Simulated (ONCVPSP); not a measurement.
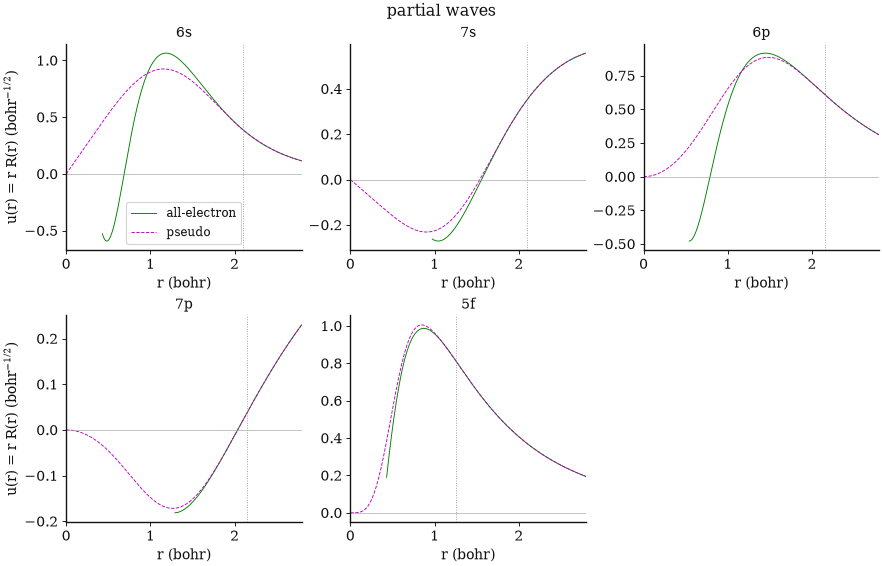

**Figure 1.** All-electron valence functions (solid) with their pseudo partners (dashed). Dotted lines mark the matching radii. The innermost oscillations of some all-electron curves aren't drawn. Pseudo-waves: 6s has no node; 7s has a node at about 1.5 bohr; 6p has no node; 7p has a node at about 2.0 bohr; 5f has no node. A node in 7s and 7p is expected, since a lower shell of the same l is also in the valence and the two must stay orthogonal.

Pseudopotential generation for Cf

- system: californium (Cf, Z = 98), core [Xe] 4f14 5d10, reference valence 5f10 6s2 6p6 7s1 7p1, valence charge 20.
- method: ONCV potential, PBEsol, scalar-relativistic, made with ONCVPSP 4.0.1

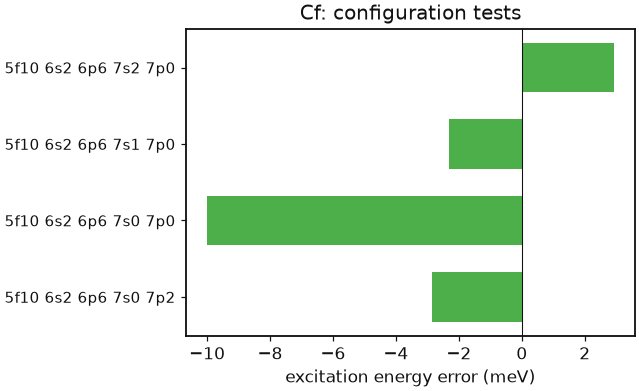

**Figure 2.** Errors, all-electron minus pseudo, of the energies of valence configurations relative to the unpolarised reference 5f10 6s2 6p6 7s1 7p1.

- Worst configuration: 5f10 6s2 6p6 7s0 7p0 (charge +2): the error is -10 meV on an all-electron energy of +15.56 eV relative to the reference, or 0.064 %.
- Errors in meV: 5f10 6s2 6p6 7s2 7p0: +2.9; 5f10 6s2 6p6 7s1 7p0: -2.3; 5f10 6s2 6p6 7s0 7p0: -10; 5f10 6s2 6p6 7s0 7p2: -2.9.
- Configurations within 10 meV and within 50 meV: 3 and 4 of 4. The potential isn't sound: its ghost test gives GHOST(-) flagged for s at -164.9 eV; GHOST(+) flagged for p at 89.2 eV, d at 114.7 eV.

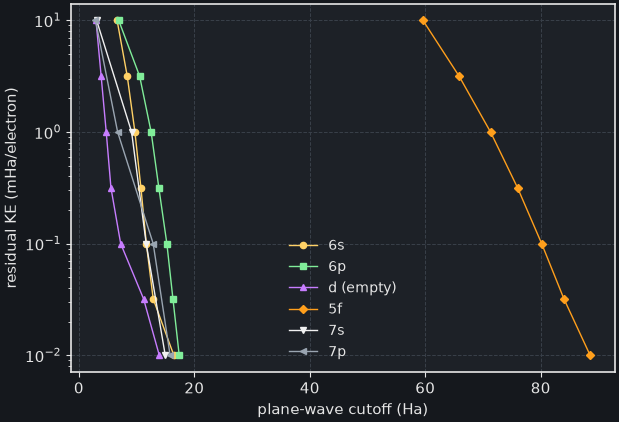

**Figure 3.** Residual kinetic energy of the pseudo-waves (the first of each channel, and further valence shells) beyond the plane-wave cutoff, as the generator prints it.

- Cutoffs for 1 mHa per electron: 5f: 71 Ha; 6p: 13 Ha; 6s: 9.7 Ha; 7s: 9.1 Ha; 7p: 6.7 Ha; d (empty): 4.7 Ha.
- Cutoffs for the occupied states: 71 Ha for 1 mHa and 80 Ha for 0.1 mHa per electron. The first is set by 5f.
- Hardest wave at 1 mHa per electron: 5f, with rc = 1.25 bohr and qcut = 13.4 1/bohr. The optimisation minimises, but can't always remove, the kinetic energy above qcut²/2 = 89.8 Ha, and a larger rc would as a rule soften the wave at some cost in transferability.

These pictures come from the run below.

## Input
```
# ATOM AND REFERENCE CONFIGURATION
# atsym  z   nc   nv     iexc    psfile
  Cf 98.00   13    5  -116133      upf
#
#   n    l    f
    1    0    2.00
    2    0    2.00
    2    1    6.00
    3    0    2.00
    3    1    6.00
    3    2   10.00
    4    0    2.00
    4    1    6.00
    4    2   10.00
    4    3   14.00
    5    0    2.00
    5    1    6.00
    5    2   10.00
    5    3   10.00
    6    0    2.00
    6    1    6.00
    7    0    1.00
    7    1    1.00
#
# PSEUDOPOTENTIAL AND OPTIMIZATION
# lmax
    3
#
#   l,   rc,      ep,       ncon, nbas, qcut
    0    2.10    0.00    3    7    5.20
    1    2.15    0.00    4    7    6.00
    2    2.10    0.30    5    9    5.20
    3    1.25    0.00    5   10   13.40
#
# LOCAL POTENTIAL
# lloc, lpopt,  rc(5),   dvloc0
    4    5    1.15   -1.00
#
# VANDERBILT-KLEINMAN-BYLANDER PROJECTORs
# l, nproj, debl
    0    2    3.50
    1    3    1.80
    2    2    2.30
    3    1    0.90
#
# MODEL CORE CHARGE
# icmod, fcfact, rcfact
    0    0.00    0.00
#
# LOG DERIVATIVE ANALYSIS
# epsh1, epsh2, depsh
   -4.00    5.00    0.02
#
# OUTPUT GRID
# rlmax, drl
    6.00    0.01
#
# TEST CONFIGURATIONS
# ncnf
    4
# nvcnf
#   n    l    f
    5
    5    3   10.00
    6    0    2.00
    6    1    6.00
    7    0    2.00
    7    1    0.00
#
    5
    5    3   10.00
    6    0    2.00
    6    1    6.00
    7    0    1.00
    7    1    0.00
#
    5
    5    3   10.00
    6    0    2.00
    6    1    6.00
    7    0    0.00
    7    1    0.00
#
    5
    5    3   10.00
    6    0    2.00
    6    1    6.00
    7    0    0.00
    7    1    2.00
#
```

Command:
```bash
oncvpsp.x < Cf.dat > Cf.out
```

## Output (extracts)
```
ONCVPSP  (Optimized Norm-Conservinng Vanderbilt PSeudopotential)
scalar-relativistic version 4.0.1

#   n    l    f        energy (Ha)
    1    0    2.00    -4.9903805E+03
    2    0    2.00    -9.5640371E+02
    2    1    6.00    -7.7411996E+02
    3    0    2.00    -2.4628988E+02
    3    1    6.00    -1.9649419E+02
    3    2   10.00    -1.5778562E+02
    4    0    2.00    -6.5025976E+01
    4    1    6.00    -4.8824191E+01
    4    2   10.00    -3.4091400E+01
    4    3   14.00    -1.8998051E+01
    5    0    2.00    -1.4857362E+01
    5    1    6.00    -9.6984452E+00
    5    2   10.00    -4.7108500E+00
    5    3   10.00    -2.1709135E-01
    6    0    2.00    -2.1402705E+00
    6    1    6.00    -9.5697625E-01
    7    0    1.00    -1.8699157E-01
    7    1    1.00    -6.1004814E-02

Reference configufation results
  iterations    38
  all-electron total energy (Ha)   -3.29378901D+04

Begin loop to  construct optimized pseudo wave functions
and semi-local pseudopoentials for all angular momenta

Calculating optimized projector #   1

 for l=   0

    Fraction of norm inside rc  0.957971
    Optimizing pswf for qcut=   5.20 a_B^-1,  ecut=  13.51 Ha
    Residual kinetic energy error=  1.39D-05 Ha

    Energy error per electron        Cutoff
         Ha          eV             Ha
         0.01000     0.27211        6.62
         0.00100     0.02721        9.71
         0.00010     0.00272       11.68
         0.00001     0.00027       16.45

Calculating optimized projector #   2

 for l=   0

    Fraction of norm inside rc  0.065855
    Optimizing pswf for qcut=   5.20 a_B^-1,  ecut=  13.51 Ha
    Residual kinetic energy error=  1.54D-05 Ha

    Energy error per electron        Cutoff
         Ha          eV             Ha
         0.01000     0.27211        3.07
         0.00100     0.02721        9.13
         0.00010     0.00272       11.66
         0.00001     0.00027       14.96

   Wellstate for l =  1  n =  8
     eigenvalue =   1.7390
     asymptotic potential =   2.2390
     half-point radius =  3.8884

Calculating optimized projector #   1

 for l=   1

    Fraction of norm inside rc  0.829394
    Optimizing pswf for qcut=   6.00 a_B^-1,  ecut=  18.03 Ha
    Residual kinetic energy error=  5.11D-06 Ha

    Energy error per electron        Cutoff
         Ha          eV             Ha
         0.01000     0.27211        6.89
         0.00100     0.02721       12.51
         0.00010     0.00272       15.24
         0.00001     0.00027       17.38

Calculating optimized projector #   2

 for l=   1

    Fraction of norm inside rc  0.023760
    Optimizing pswf for qcut=   6.00 a_B^-1,  ecut=  18.03 Ha
    Residual kinetic energy error=  1.14D-06 Ha

    Energy error per electron        Cutoff
         Ha          eV             Ha
         0.01000     0.27211        2.87
         0.00100     0.02721        6.71
         0.00010     0.00272       12.87
         0.00001     0.00027       15.80

Calculating optimized projector #   3

 for l=   1

    Fraction of norm inside rc  0.129795
    Optimizing pswf for qcut=   6.00 a_B^-1,  ecut=  18.03 Ha
    Residual kinetic energy error=  7.66D-05 Ha

    Energy error per electron        Cutoff
         Ha          eV             Ha
         0.01000     0.27211        9.52
         0.00100     0.02721       14.66
         0.00010     0.00272       17.68
         0.00001     0.00027       25.94

WARNING wellstate: moderately localized bound state found for n= 6 l=  2
WARNING scattering state with energy  0.05000000
WARNING will be used for the first projector

   Wellstate for l =  2  n =  7
     eigenvalue =   0.0500
     asymptotic potential =   0.5500
     half-point radius = 22.0125

   Wellstate for l =  2  n =  8
     eigenvalue =   2.3500
     asymptotic potential =   2.8500
     half-point radius =  4.0303

Calculating optimized projector #   1

 for l=   2

    Fraction of norm inside rc  0.052838
    Optimizing pswf for qcut=   5.20 a_B^-1,  ecut=  13.51 Ha
    Residual kinetic energy error=  1.07D-05 Ha

    Energy error per electron        Cutoff
         Ha          eV             Ha
         0.01000     0.27211        2.96
         0.00100     0.02721        4.74
         0.00010     0.00272        7.24
         0.00001     0.00027       13.93

Calculating optimized projector #   2

 for l=   2

    Fraction of norm inside rc  0.123434
    Optimizing pswf for qcut=   5.20 a_B^-1,  ecut=  13.51 Ha
    Residual kinetic energy error=  3.26D-04 Ha

    Energy error per electron        Cutoff
         Ha          eV             Ha
         0.01000     0.27211        5.99
         0.00100     0.02721        8.50
         0.00010     0.00272       34.37
         0.00001     0.00027       80.94

Calculating optimized projector #   1

 for l=   3

    Fraction of norm inside rc  0.638603
    Optimizing pswf for qcut=  13.39 a_B^-1,  ecut=  89.60 Ha
    Residual kinetic energy error=  6.72D-06 Ha

    Energy error per electron        Cutoff
         Ha          eV             Ha
         0.01000     0.27211       59.60
         0.00100     0.02721       71.30
         0.00010     0.00272       80.16
         0.00001     0.00027       88.55

Construct Vanderbilt / Kleinmman-Bylander projectors

B matrix Hermiticity error, ll=   0
   1   2    2.2282E-04

  Orthonormal projector coefficients  1.5471E+01  1.4999E+00

B matrix Hermiticity error, ll=   1
   1   2    4.8333E-05
   1   3   -3.3990E-04
   2   3    5.4459E-05

  Orthonormal projector coefficients  1.5451E+01  2.7206E+00  3.5468E-01

B matrix Hermiticity error, ll=   2
   1   2    7.4840E-05

  Orthonormal projector coefficients  7.8871E+00  6.9697E-01

Pseudoatom total energy -126.366570

Diagnostic tests using Vanderbilt-Kleinman-Bylander pseudopotentials
  1 or more projectors used as specified by nproj input data

   l    rcore       rmatch      e in        delta e   norm test  slope test

   0   2.1114376   2.1755454  -2.1402705   0.0000164   1.0002350   1.0002314
   0   2.1114376   2.1755454  -0.1869916   0.0000039   1.0000448   1.0000176

   1   2.1625700   2.2282303  -0.9569762  -0.0000014   1.0001177   1.0001253
   1   2.1625700   2.2282303  -0.0610048   0.0000008   1.0000331   1.0000303
   1   2.1625700   2.2282303   1.7389952   0.0000333   1.0002933   1.0002933

   2   2.1114376   2.1755454   0.0500000   0.0000036   1.0000924   1.0000924
   2   2.1114376   2.1755454   2.3500000   0.0000100   1.0004292   1.0004292

   3   1.2547405   1.2928372  -0.2170914   0.0000246   1.0000105   0.9999880

 Testing for bound ghosts
   n   l    E NL Schr. Eq   E Basis Diag.   E Cutoff

       0                       -6.060113     42.80  WARNING - GHOST(-)
   1   0       -2.140254       -2.140263     42.80
   2   0       -0.186988       -0.158244     42.80

   2   1       -0.956978       -0.956966     64.90
   3   1       -0.061004        0.039003     64.90

   3   2       -0.074714       -0.054384     99.17

   4   3       -0.217067       -0.210393    313.38

 Testing for highly-localized positive-energy ghosts
       l    <radius>/rc     E Basis Diag.   E Cutoff

       1        0.204839        3.279567     64.90  WARNING - GHOST(+)

       2        0.482726        4.216302     99.17  WARNING - GHOST(+)

Test configuration 0

   n   l     f        eae           eps        diff
   1   0  2.0000-4990.38045493
   2   0  2.0000 -956.40370601
   2   1  6.0000 -774.11995575
   3   0  2.0000 -246.28988128
   3   1  6.0000 -196.49419336
   3   2 10.0000 -157.78561891
   4   0  2.0000  -65.02597602
   4   1  6.0000  -48.82419086
   4   2 10.0000  -34.09140016
   4   3 14.0000  -18.99805060
   5   0  2.0000  -14.85736161
   5   1  6.0000   -9.69844524
   5   2 10.0000   -4.71084996
   5   3 10.0000   -0.21709135   -0.21706671    2.46D-05
   6   0  2.0000   -2.14027048   -2.14025408    1.64D-05
   6   1  6.0000   -0.95697625   -0.95697763   -1.38D-06
   7   0  1.0000   -0.18699157   -0.18698762    3.95D-06
   7   1  1.0000   -0.06100481   -0.06100399    8.27D-07

    Total energies and differences
      AE_ref= -3.29378901D+04  AE_tst= -3.29378901D+04  dif=  0.00D+00
      PS_ref= -1.26366570D+02  PS_tst= -1.26366570D+02  dif=  1.42D-13
      PSP excitation error= -1.42D-13

Test configuration 1

   n   l     f        eae           eps        diff
   1   0  2.0000-4990.31391204
   2   0  2.0000 -956.33777242
   2   1  6.0000 -774.05402906
   3   0  2.0000 -246.22445832
   3   1  6.0000 -196.42877487
   3   2 10.0000 -157.72018326
   4   0  2.0000  -64.96040463
   4   1  6.0000  -48.75860106
   4   2 10.0000  -34.02581310
   4   3 14.0000  -18.93252619
   5   0  2.0000  -14.79164320
   5   1  6.0000   -9.63257085
   5   2 10.0000   -4.64467314
   5   3 10.0000   -0.15033682   -0.15007930    2.58D-04
   6   0  2.0000   -2.07189639   -2.07217967   -2.83D-04
   6   1  6.0000   -0.88910402   -0.88933635   -2.32D-04
   7   0  2.0000   -0.14709584   -0.14710823   -1.24D-05

    Total energies and differences
      AE_ref= -3.29378901D+04  AE_tst= -3.29380111D+04  dif= -1.21D-01
      PS_ref= -1.26366570D+02  PS_tst= -1.26487741D+02  dif= -1.21D-01
      PSP excitation error=  1.08D-04

Test configuration 2

   n   l     f        eae           eps        diff
   1   0  2.0000-4990.55794299
   2   0  2.0000 -956.58085588
   2   1  6.0000 -774.29712975
   3   0  2.0000 -246.46670416
   3   1  6.0000 -196.67101558
   3   2 10.0000 -157.96244831
   4   0  2.0000  -65.20278365
   4   1  6.0000  -49.00100196
   4   2 10.0000  -34.26820697
   4   3 14.0000  -19.17482973
   5   0  2.0000  -15.03413590
   5   1  6.0000   -9.87527267
   5   2 10.0000   -4.88777592
   5   3 10.0000   -0.39412557   -0.39406688    5.87D-05
   6   0  2.0000   -2.31756154   -2.31747168    8.99D-05
   6   1  6.0000   -1.13438477   -1.13445218   -6.74D-05
   7   0  1.0000   -0.34345723   -0.34344514    1.21D-05

    Total energies and differences
      AE_ref= -3.29378901D+04  AE_tst= -3.29377680D+04  dif=  1.22D-01
      PS_ref= -1.26366570D+02  PS_tst= -1.26244405D+02  dif=  1.22D-01
      PSP excitation error= -8.54D-05

Test configuration 3

   n   l     f        eae           eps        diff
   1   0  2.0000-4990.83965396
   2   0  2.0000 -956.86105625
   2   1  6.0000 -774.57734998
   3   0  2.0000 -246.74560870
   3   1  6.0000 -196.94991037
   3   2 10.0000 -158.24138098
   4   0  2.0000  -65.48187801
   4   1  6.0000  -49.28012435
   4   2 10.0000  -34.54731541
   4   3 14.0000  -19.45380052
   5   0  2.0000  -15.31333573
   5   1  6.0000  -10.15475671
   5   2 10.0000   -5.16779765
   5   3 10.0000   -0.67445163   -0.67476967   -3.18D-04
   6   0  2.0000   -2.60068103   -2.60010955    5.71D-04
   6   1  6.0000   -1.41528223   -1.41505506    2.27D-04

    Total energies and differences
      AE_ref= -3.29378901D+04  AE_tst= -3.29373181D+04  dif=  5.72D-01
      PS_ref= -1.26366570D+02  PS_tst= -1.25794233D+02  dif=  5.72D-01
      PSP excitation error= -3.68D-04

Test configuration 4

   n   l     f        eae           eps        diff
   1   0  2.0000-4990.43966874
   2   0  2.0000 -956.46228501
   2   1  6.0000 -774.17852104
   3   0  2.0000 -246.34794475
   3   1  6.0000 -196.55225159
   3   2 10.0000 -157.84369509
   4   0  2.0000  -65.08420659
   4   1  6.0000  -48.88244040
   4   2 10.0000  -34.14964678
   4   3 14.0000  -19.05623210
   5   0  2.0000  -14.91574959
   5   1  6.0000   -9.75699080
   5   2 10.0000   -4.76969897
   5   3 10.0000   -0.27637923   -0.27666504   -2.86D-04
   6   0  2.0000   -2.20127732   -2.20098719    2.90D-04
   6   1  6.0000   -1.01700766   -1.01675390    2.54D-04
   7   1  2.0000   -0.08305242   -0.08304645    5.97D-06

    Total energies and differences
      AE_ref= -3.29378901D+04  AE_tst= -3.29377594D+04  dif=  1.31D-01
      PS_ref= -1.26366570D+02  PS_tst= -1.26235808D+02  dif=  1.31D-01
      PSP excitation error= -1.05D-04
```

## Key numbers

- outcome: generated, with a ghost state
- cutoffs needed: 71 Ha and 80 Ha (the cutoffs at which the residual kinetic energy of the hardest occupied pseudo-wave falls to 1 and 0.1 mHa per electron)
- ghost test: GHOST(-) flagged for s at -164.9 eV; GHOST(+) flagged for p at 89.2 eV, d at 114.7 eV
- largest excitation error: -10 meV (all-electron minus pseudo) for 5f10 6s2 6p6 7s0 7p0, out of 4 test configurations
- range over which the phases arctan(r R′/R) at the test radius agree within 0.05 rad (a looser test near the poles than one of phase shifts): s: up to about 4.9 Ha; p: up to about 3.3 Ha; d: up to about 3.6 Ha; f: over the whole range computed
- hardware: 1 CPU thread, shared host
- wall time: 6.8 s

## Notes

The potential has a bound ghost state, so it can't be used as it stands. Warnings of the program, in the generation or the tests: wellstate: moderately localized bound state found for n= 6 l= 2.
